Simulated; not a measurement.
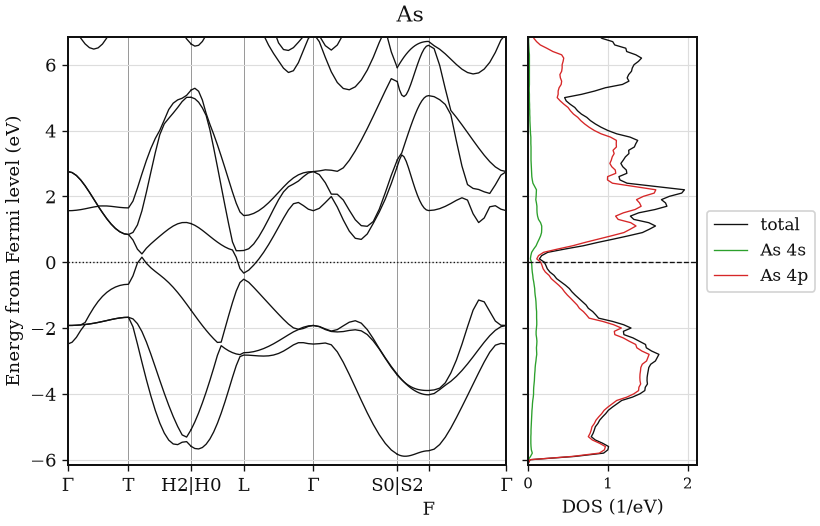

Band structure and density of states. Energies are counted from the Fermi level. The partial curves are projected on Löwdin-orthogonalised atomic shells.

### Which Bravais lattice do the labels of the path belong to?

A rhombohedral lattice: the path Γ–T–H2|H0–L–Γ–S0|S2–F–Γ runs through the special points of its Brillouin zone.

Calculation on As, space group R-3m (No. 166), 2 atoms in the cell, A7 type; a = 4.23 Å, b = 4.23 Å, c = 4.23 Å, α = 53.52°, β = 53.52°, γ = 53.52°.

Method: DFT PBE, scalar-relativistic, plane waves, PAW, no spin polarisation, 14×14×14 k mesh.

### Does this material conduct, going by its bands?

A metal: 2 bands cross the Fermi level along this path.

### Which levels at L lie nearest to the Fermi level?

At L the nearest levels lie 0.33 eV below and 0.36 eV above the Fermi level.

### By band count a gap could open at this filling. What closes it?

The last band that the electron count would fill rises to 0.15 eV above the Fermi level between T and H2, leaving holes there, and the next band dips to 0.33 eV below it at L, holding electrons: an overlap of 0.48 eV.

Timing: a run of the PBE single point behind this (2 atoms in its input) took 51 s (wall time) on 2 threads (processor not recorded). The program was a development build.
